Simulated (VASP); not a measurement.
# LaSbTe with LDA: from relaxation to properties, part 2 of 5

Wanted: the relaxed cell of LaSbTe and its properties. Left out of this account: 1 further run (phonons: its modes failed a check). The start is a computed cell from the Materials Project.

VASP 6.6.1; LDA; plane waves and PAW (La, Sb, Te).

Still holding for the runs below: The k-mesh is coarse for a metal.

So far. Step 2 (Relaxing cell and atoms (LDA)): It ends with a largest force of 0.004 eV/Å and a pressure of 0.01 GPa.

## 3. Second relaxation

The basis stayed that of the start cell while the cell moved. A rerun from the cell reached resets it; the error of the finite cutoff stays.

INCAR reads:

```
SYSTEM = LaSbTe
PREC = Accurate
ENCUT = 400
EDIFF = 1E-06
NELM = 100
ISMEAR = 0
SIGMA = 0.05
LREAL = .FALSE.
ALGO = Normal
GGA = CA
NBANDS = 28
LASPH = .TRUE.
LORBIT = 11
LWAVE = .FALSE.
LCHARG = .FALSE.
KPAR = 4
IBRION = 2
NSW = 60
ISIF = 3
EDIFFG = -0.01
```

POSCAR reads:

```
LaSbTe
1.0
    4.3633049741      0.0000000000      0.0000000000
    0.0000000000      4.3633049741      0.0000000000
    0.0000000000      0.0000000000      9.2502716957
La Sb Te
2 2 2
Direct
    0.0000000000      0.5000000000      0.7236935114
    0.5000000000      0.0000000000      0.2763064886
    0.0000000000      0.0000000000      0.0000000000
    0.5000000000      0.5000000000      0.0000000000
    0.0000000000      0.5000000000      0.3679052910
    0.5000000000      0.0000000000      0.6320947090
```

KPOINTS reads:

```
Automatic mesh
0
Gamma
5 5 2
0 0 0
```

The projector-augmented-wave data sets are La, Sb and Te (LDA family, release 64).

Launch:

```bash
> mpirun -np 4 vasp_std
```

The program printed:

```text
[... set-up lines as in an earlier step ...]
 entering main loop
       N       E                     dE             d eps       ncg     rms          rms(c)
DAV:   1     0.396478348475E+03    0.39648E+03   -0.13283E+04   672   0.149E+03
DAV:   2     0.476678628799E+02   -0.34881E+03   -0.34080E+03   912   0.312E+02
DAV:   3    -0.291358322240E+02   -0.76804E+02   -0.74923E+02  1064   0.156E+02
DAV:   4    -0.358856270233E+02   -0.67498E+01   -0.66949E+01  1264   0.521E+01
DAV:   5    -0.364449244574E+02   -0.55930E+00   -0.55781E+00  1120   0.134E+01    0.707E+00
DAV:   6    -0.362158106265E+02    0.22911E+00   -0.23173E+00  1296   0.105E+01    0.410E+00
DAV:   7    -0.361755100043E+02    0.40301E-01   -0.27849E-01  1024   0.271E+00    0.124E+00
DAV:   8    -0.361732687782E+02    0.22412E-02   -0.45308E-02  1280   0.158E+00    0.387E-01
DAV:   9    -0.361733685526E+02   -0.99774E-04   -0.61643E-03  1176   0.455E-01    0.148E-01
DAV:  10    -0.361734400773E+02   -0.71525E-04   -0.10456E-03  1288   0.222E-01    0.651E-02
DAV:  11    -0.361734521558E+02   -0.12078E-04   -0.10699E-04  1192   0.586E-02    0.201E-02
DAV:  12    -0.361734533423E+02   -0.11865E-05   -0.24198E-05  1272   0.307E-02    0.791E-03
DAV:  13    -0.361734535445E+02   -0.20223E-06   -0.19661E-06   832   0.109E-02
   1 F= -.36173454E+02 E0= -.36171133E+02  d E =-.361735E+02
 curvature:   0.00 expect dE= 0.000E+00 dE for cont linesearch  0.000E+00
 trial: gam= 0.00000 g(F)=  0.262E-05 g(S)=  0.494E-06 ort = 0.000E+00 (trialstep = 0.100E+01)
 search vector abs. value=  0.312E-05
 reached required accuracy - stopping structural energy minimisation
```

It took 11 s on 4 MPI ranks of AMD EPYC 7R43, shared host; peak memory 0.69 GiB; 41 s of CPU time.

From OUTCAR (step 3):

```text
  LATTYP: Found a simple tetragonal cell.
 ALAT       =     4.3633049741
 C/A-ratio  =     2.1200149315

 Found     12 irreducible k-points:

   dimension x,y,z NGX =    28 NGY =   28 NGZ =   60
   dimension x,y,z NGXF=    56 NGYF=   56 NGZF=  120

   ENCUT  =  400.0 eV  29.40 Ry    5.42 a.u.   7.12  7.12 15.08*2*pi/ulx,y,z

   NELECT =      44.0000    total number of electrons

 E-fermi :   7.8388

 k-point     1 :       0.0000    0.0000    0.0000
  band No.  band energies     occupation
    ...
     17       6.1119      2.00000
     18       6.1119      2.00000
     19       6.9110      2.00000
     20       7.3185      2.00000
     21       7.3185      2.00000
     22       8.1216      0.00000
     23       8.2095      0.00000
     24       9.6104      0.00000
     25       9.8111      0.00000
     26       9.9501      0.00000
    ...

 k-point     2 :       0.2000    0.0000    0.0000
  band No.  band energies     occupation
    ...
     17       5.8853      2.00000
     18       5.9649      2.00000
     19       5.9968      2.00000
     20       6.6457      2.00000
     21       7.3384      2.00000
     22       8.0952      0.00000
     23       8.9859      0.00000
     24       9.4628      0.00000
     25       9.4841      0.00000
     26       9.7413      0.00000
    ...

  Total        0.0043705      0.0043705      0.0048147      0.0000000      0.0000000      0.0000000
  in kB        0.0397609      0.0397609      0.0438017      0.0000000      0.0000000      0.0000000
  external PRESSURE =       0.0411079 kB  Pullay stress =       0.0000000 kB

  energy-cutoff  :      400.00
  volume of cell :      176.11
      direct lattice vectors                 reciprocal lattice vectors
     4.363304974  0.000000000  0.000000000     0.229184072  0.000000000  0.000000000
     0.000000000  4.363304974  0.000000000     0.000000000  0.229184072  0.000000000
     0.000000000  0.000000000  9.250271696     0.000000000  0.000000000  0.108104933

 POSITION                                       TOTAL-FORCE (eV/Angst)
 -----------------------------------------------------------------------------------
      0.00000      2.18165      6.69436         0.000000      0.000000     -0.005009
      2.18165      0.00000      2.55591         0.000000     -0.000000      0.005009
      0.00000      0.00000      0.00000         0.000000      0.000000      0.000000
      2.18165      2.18165      0.00000         0.000000     -0.000000      0.000000
      0.00000      2.18165      3.40322        -0.000000     -0.000000      0.001443
      2.18165      0.00000      5.84705         0.000000     -0.000000     -0.001443
 -----------------------------------------------------------------------------------
    total drift:                               -0.000000      0.000000      0.000000

  FREE ENERGIE OF THE ION-ELECTRON SYSTEM (eV)
  ---------------------------------------------------
  free  energy   TOTEN  =       -36.1734535445 eV

  energy  without entropy=      -36.1688128375  energy(sigma->0) =      -36.17113319

 total charge
# of ion       s       p       d       f       tot
--------------------------------------------------
    1        2.028   5.635   0.727   0.176   8.565
    2        2.028   5.635   0.727   0.176   8.565
    3        1.190   1.248   0.033   0.000   2.471
    4        1.190   1.248   0.033   0.000   2.471
    5        1.359   2.117   0.020   0.000   3.496
    6        1.359   2.117   0.020   0.000   3.496
--------------------------------------------------
tot          9.152  18.001   1.560   0.351  29.064

[... 5 parts as in an earlier step ...]

[... 6 further parts left out ...]
```

Little changed from the start: no atom moved by 0.005 Å and no cell edge by 0.1 %.

This step gave:

```yaml
pressure: 0.004111 GPa
scf_cycles_over_all_ionic_steps: 13
```

It ends with a largest force of 0.005 eV/Å and a pressure of 0.00 GPa. The volume moved by under 0.01 %: the run met its threshold at the first step.

## 4. Density, ELF and potential (LDA)

A single point on the relaxed cell gives a clean self-consistent state, with density, ELF and potential written out.

Changes to INCAR since step 3:

```diff
@@ -14,7 +14,5 @@
 LWAVE = .FALSE.
-LCHARG = .FALSE.
-KPAR = 4
-IBRION = 2
-NSW = 60
-ISIF = 3
-EDIFFG = -0.01
+LCHARG = .TRUE.
+ISIF = 2
+LELF = .TRUE.
+LVHAR = .TRUE.
```

POSCAR is that of step 3.

KPOINTS is that of step 3.

Launch:

```bash
> mpirun -np 4 vasp_std
```

The program printed:

```text
[banner, memory and clock lines left out]
running    4 mpi-ranks, on    1 nodes
 distrk:  each k-point on    4 cores,    1 groups
 distr:  one band on    1 cores,    4 groups

 POSCAR found type information on POSCAR LaSbTe
 POSCAR found :  3 types and       6 ions
 LDA part: xc-table for (Slater(with rela. corr.)+CA(PZ))
 , standard interpolation
 POSCAR, INCAR and KPOINTS ok, starting setup
 FFT: planning ... GRIDC
 FFT: planning ... GRID_SOFT
 FFT: planning ... GRID
 WAVECAR not read
 entering main loop
       N       E                     dE             d eps       ncg     rms          rms(c)
DAV:   1     0.396478348477E+03    0.39648E+03   -0.13283E+04   672   0.149E+03
DAV:   2     0.476678628798E+02   -0.34881E+03   -0.34080E+03   912   0.312E+02
DAV:   3    -0.291358322236E+02   -0.76804E+02   -0.74923E+02  1064   0.156E+02
DAV:   4    -0.358856270228E+02   -0.67498E+01   -0.66949E+01  1264   0.521E+01
DAV:   5    -0.364449244565E+02   -0.55930E+00   -0.55781E+00  1120   0.134E+01    0.707E+00
DAV:   6    -0.362158106261E+02    0.22911E+00   -0.23173E+00  1296   0.105E+01    0.410E+00
[... 1 cycle as in an earlier step ...]
DAV:   8    -0.361732687784E+02    0.22412E-02   -0.45308E-02  1280   0.158E+00    0.387E-01
DAV:   9    -0.361733685532E+02   -0.99775E-04   -0.61643E-03  1176   0.455E-01    0.148E-01
DAV:  10    -0.361734400776E+02   -0.71524E-04   -0.10456E-03  1288   0.222E-01    0.651E-02
DAV:  11    -0.361734521557E+02   -0.12078E-04   -0.10699E-04  1192   0.586E-02    0.201E-02
DAV:  12    -0.361734533422E+02   -0.11865E-05   -0.24198E-05  1272   0.307E-02    0.791E-03
DAV:  13    -0.361734535446E+02   -0.20231E-06   -0.19661E-06   832   0.109E-02
   1 F= -.36173454E+02 E0= -.36171133E+02  d E =-.464071E-02
```

It took 12 s on 4 MPI ranks; peak memory 0.48 GiB; 44 s of CPU time.

From OUTCAR (step 4):

```text
 Found     12 irreducible k-points:

   NELECT =      44.0000    total number of electrons

 E-fermi :   7.8388

  Total        0.0043705      0.0043705      0.0048146      0.0000000      0.0000000      0.0000000
  in kB        0.0397611      0.0397611      0.0438015      0.0000000      0.0000000      0.0000000
  external PRESSURE =       0.0411079 kB  Pullay stress =       0.0000000 kB

 POSITION                                       TOTAL-FORCE (eV/Angst)
 -----------------------------------------------------------------------------------
      0.00000      2.18165      6.69436         0.000000      0.000000     -0.005009
      2.18165      0.00000      2.55591         0.000000     -0.000000      0.005009
      0.00000      0.00000      0.00000         0.000000      0.000000      0.000000
      2.18165      2.18165      0.00000         0.000000      0.000000      0.000000
      0.00000      2.18165      3.40322         0.000000      0.000000      0.001443
      2.18165      0.00000      5.84705         0.000000      0.000000     -0.001443
 -----------------------------------------------------------------------------------
    total drift:                               -0.000000      0.000000      0.000000

  FREE ENERGIE OF THE ION-ELECTRON SYSTEM (eV)
  ---------------------------------------------------
  free  energy   TOTEN  =       -36.1734535446 eV

[... 18 parts as in an earlier step ...]
```

Numbers from this step:

```yaml
electronic_steps: 13
```

Valence electrons inside each PAW sphere by angular momentum. Sphere charges, by row:

```
atom  s (e)  p (e)  d (e)  f (e)  tot (e)
 La1  2.028  5.635  0.727  0.176    8.565
 La2  2.028  5.635  0.727  0.176    8.565
 Sb3   1.19  1.248  0.033      0    2.471
 Sb4   1.19  1.248  0.033      0    2.471
 Te5  1.359  2.117   0.02      0    3.496
 Te6  1.359  2.117   0.02      0    3.496
```

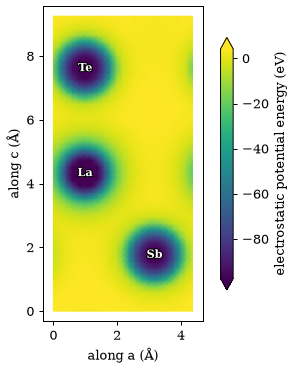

Electrostatic potential energy in the ac plane at fractional y = 0.000, with atoms of La and Sb and Te within 0.2 Å of it. With pseudopotentials it is smooth inside the atoms' cores, unlike the true potential. The map starts off the cell's origin, so that atoms lie inside it.

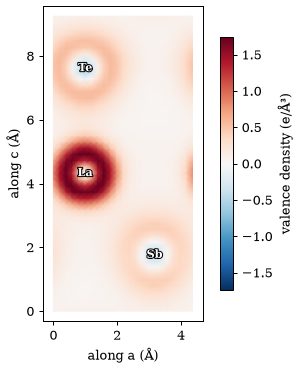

Valence density in the ac plane at fractional y = 0.000, with atoms of La and Sb and Te within 0.2 Å of it. It is the smooth field of the valence electrons, not physical close to the nuclei. The map starts off the cell's origin, so that atoms lie inside it.

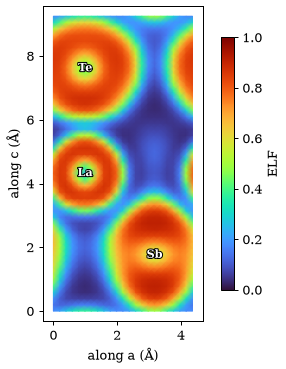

ELF in the ac plane at fractional y = 0.000, with atoms of La and Sb and Te within 0.2 Å of it. It is the smooth field of the valence electrons, not physical close to the nuclei. The map starts off the cell's origin, so that atoms lie inside it.

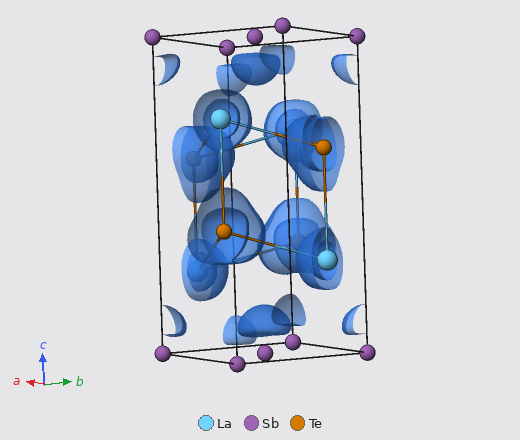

Surface of ELF = 0.83.

In this run the pressure is 0.00 GPa, small enough to go on.

## 5. Band structure (LDA)

The mesh alone shows little of the dispersion and can miss band extrema, so KPOINTS_OPT adds a path through the symmetry points after the self-consistent cycle.

INCAR reads:

```
SYSTEM = LaSbTe
PREC = Accurate
ENCUT = 400
EDIFF = 1E-06
NELM = 100
ISMEAR = 0
SIGMA = 0.05
LREAL = .FALSE.
ALGO = Normal
GGA = CA
NBANDS = 38
LASPH = .TRUE.
LORBIT = 11
LWAVE = .FALSE.
LCHARG = .FALSE.
KPAR = 4
```

POSCAR is that of step 4.

KPOINTS is that of step 4.

KPOINTS_OPT reads:

```
Line mode
16
Line-mode
Reciprocal
  0.00000000   0.00000000   0.00000000 GAMMA
  0.00000000   0.50000000   0.00000000 X

  0.00000000   0.50000000   0.00000000 X
  0.50000000   0.50000000   0.00000000 M

  0.50000000   0.50000000   0.00000000 M
  0.00000000   0.00000000   0.00000000 GAMMA

  0.00000000   0.00000000   0.00000000 GAMMA
  0.00000000   0.00000000   0.50000000 Z

  0.00000000   0.00000000   0.50000000 Z
  0.00000000   0.50000000   0.50000000 R

  0.00000000   0.50000000   0.50000000 R
  0.50000000   0.50000000   0.50000000 A

  0.50000000   0.50000000   0.50000000 A
  0.00000000   0.00000000   0.50000000 Z

  0.00000000   0.50000000   0.00000000 X
  0.00000000   0.50000000   0.50000000 R

  0.50000000   0.50000000   0.00000000 M
  0.50000000   0.50000000   0.50000000 A
```

Launch:

```bash
> mpirun -np 4 vasp_std
```

The program printed:

```text
[... set-up lines as in an earlier step ...]
 entering main loop
       N       E                     dE             d eps       ncg     rms          rms(c)
DAV:   1     0.384479329434E+03    0.38448E+03   -0.12683E+04   912   0.109E+03
DAV:   2     0.365107455737E+02   -0.34797E+03   -0.31406E+03  1084   0.237E+02
DAV:   3    -0.299887958765E+02   -0.66500E+02   -0.60871E+02  1158   0.123E+02
DAV:   4    -0.360524616526E+02   -0.60637E+01   -0.59778E+01  1698   0.371E+01
DAV:   5    -0.365276437687E+02   -0.47518E+00   -0.47402E+00  1714   0.920E+00    0.699E+00
DAV:   6    -0.362243572048E+02    0.30329E+00   -0.12113E+00  1688   0.657E+00    0.418E+00
DAV:   7    -0.361776909863E+02    0.46666E-01   -0.20250E-01  1496   0.176E+00    0.120E+00
DAV:   8    -0.361735557176E+02    0.41353E-02   -0.25433E-02  1664   0.852E-01    0.405E-01
DAV:   9    -0.361734147675E+02    0.14095E-03   -0.34571E-03  1568   0.267E-01    0.136E-01
DAV:  10    -0.361734468749E+02   -0.32107E-04   -0.48340E-04  1688   0.108E-01    0.611E-02
DAV:  11    -0.361734533533E+02   -0.64784E-05   -0.37450E-05  1648   0.279E-02    0.156E-02
DAV:  12    -0.361734534278E+02   -0.74446E-07   -0.90397E-06  1600   0.128E-02
   1 F= -.36173453E+02 E0= -.36171133E+02  d E =-.464138E-02
 Start KPOINTS_OPT (optional k-point list driver)
k-point batch [1-12\144]
       N       E                     dE             ncg
DAV:   1     0.411377261251E+04    0.35007E+03      912
DAV:   2    -0.184358180220E+03   -0.42981E+04     1070
DAV:   3    -0.985581535582E+03   -0.80122E+03     1238
DAV:   4    -0.105654285326E+04   -0.70961E+02     1786
DAV:   5    -0.106121402763E+04   -0.46712E+01     1688
DAV:   6    -0.106202863275E+04   -0.81461E+00     1792
DAV:   7    -0.106207948470E+04   -0.50852E-01     1672
DAV:   8    -0.106208588868E+04   -0.64040E-02     1760
DAV:   9    -0.106208647323E+04   -0.58455E-03     1704
DAV:  10    -0.106208655215E+04   -0.78920E-04     1656
DAV:  11    -0.106208655956E+04   -0.74073E-05     1312
DAV:  12    -0.106208656039E+04   -0.83342E-06     1136
[...]
k-point batch [133-144\144]
       N       E                     dE             ncg
DAV:   1     0.375356403501E+04   -0.11288E+05      912
DAV:   2    -0.365330366507E+03   -0.41189E+04     1122
DAV:   3    -0.116215979855E+04   -0.79683E+03     1176
DAV:   4    -0.122284897605E+04   -0.60689E+02     1576
DAV:   5    -0.122718340309E+04   -0.43344E+01     1744
DAV:   6    -0.122770200044E+04   -0.51860E+00     1688
DAV:   7    -0.122772498159E+04   -0.22981E-01     1704
DAV:   8    -0.122772745767E+04   -0.24761E-02     1688
DAV:   9    -0.122772759287E+04   -0.13520E-03     1736
DAV:  10    -0.122772760876E+04   -0.15894E-04     1440
DAV:  11    -0.122772760965E+04   -0.88522E-06     1016
```

It took 2 min on 4 MPI ranks; peak memory 0.88 GiB.

Parts of OUTCAR (step 5):

```text
   k-points           NKPTS =     12   k-points in BZ     NKDIM =     12   number of bands    NBANDS=     38

   NELECT =      44.0000    total number of electrons

 E-fermi :   7.8388

 k-point     1 :       0.0000    0.0000    0.0000
  band No.  band energies     occupation
    ...
     17       6.1119      2.00000
     18       6.1119      2.00000
     19       6.9110      2.00000
     20       7.3185      2.00000
     21       7.3185      2.00000
     22       8.1215      0.00000
     23       8.2095      0.00000
     24       9.6103      0.00000
     25       9.8108      0.00000
     26       9.9443      0.00000
    ...

  Total        0.0060217      0.0060217      0.0063832      0.0000000     -0.0000000      0.0000000
  in kB        0.0547831      0.0547831      0.0580720      0.0000000     -0.0000000      0.0000000
  external PRESSURE =       0.0558794 kB  Pullay stress =       0.0000000 kB

 POSITION                                       TOTAL-FORCE (eV/Angst)
 -----------------------------------------------------------------------------------
      0.00000      2.18165      6.69436         0.000000      0.000000     -0.004355
      2.18165      0.00000      2.55591        -0.000000      0.000000      0.004355
      0.00000      0.00000      0.00000         0.000000     -0.000000      0.000000
      2.18165      2.18165      0.00000         0.000000      0.000000      0.000000
      0.00000      2.18165      3.40322         0.000000      0.000000      0.001459
      2.18165      0.00000      5.84705        -0.000000      0.000000     -0.001459
 -----------------------------------------------------------------------------------
    total drift:                               -0.000000      0.000000      0.000000

  FREE ENERGIE OF THE ION-ELECTRON SYSTEM (eV)
  ---------------------------------------------------
  free  energy   TOTEN  =       -36.1734534278 eV

  energy  without entropy=      -36.1688120513  energy(sigma->0) =      -36.17113274

[... 8 parts as in an earlier step ...]

[... 8 further parts left out ...]
```

Spin-orbit coupling is off here; with elements this heavy it splits and shifts levels by tenths of an eV or more.

Numbers from this step:

```yaml
electronic_steps: 12
bands: 38
pressure: 0.005588 GPa
```

Electronic bands along the path, in eV, zero at the Fermi level; # counts the bands kept:

```
    point     #9    #10    #11    #12    #13    #14   #15   #16
        Γ  -0.93  -0.52  -0.52   0.28   0.37   1.77  1.97  2.11
        X  -0.76  -0.76  -0.71  -0.71  -0.06  -0.06  2.11  2.11
        M  -1.55  -1.55  -1.23  -1.23   2.05   2.05  2.32  2.32
        Γ  -0.93  -0.52  -0.52   0.28   0.37   1.77  1.97  2.11
        Z  -1.15  -1.06  -0.49  -0.49   0.78   1.57  2.06  2.10
        R  -0.87  -0.87  -0.63  -0.63   0.37   0.37  2.12  2.12
        A  -1.52  -1.52  -1.25  -1.25   2.13   2.13  2.15  2.15
        Z  -1.15  -1.06  -0.49  -0.49   0.78   1.57  2.06  2.10
jump to X  -0.76  -0.76  -0.71  -0.71  -0.06  -0.06  2.11  2.11
        R  -0.87  -0.87  -0.63  -0.63   0.37   0.37  2.12  2.12
jump to M  -1.55  -1.55  -1.23  -1.23   2.05   2.05  2.32  2.32
        A  -1.52  -1.52  -1.25  -1.25   2.13   2.13  2.15  2.15
```

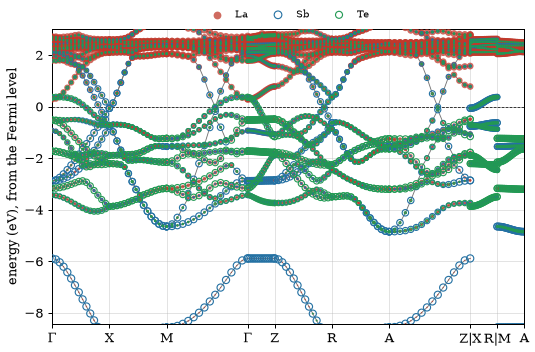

Electronic bands along the path; dots are coloured as in the legend, and their area grows with the weight.

There is no gap at this level.

[end of part 2 of 5]

[Lines on the potential files, build, host, timing and source positions are cut from VASP's logs without a mark.]

[Logs are printed without paths, hosts, clocks, repeated set-up lines and the standing remarks that a program may print on its own settings, such as how far it seeks lower states.]

[Hosts, paths, dates, database ids (printed as entryN), source tags and the programs' standing remarks are cut or masked in the printed files.]

[A measured line is paired with the nearest computed mode of its activity, which favours agreement.]

[In band tables of VASP the shares of atoms and orbitals are scaled to a sum of 1 inside the atoms' spheres.]
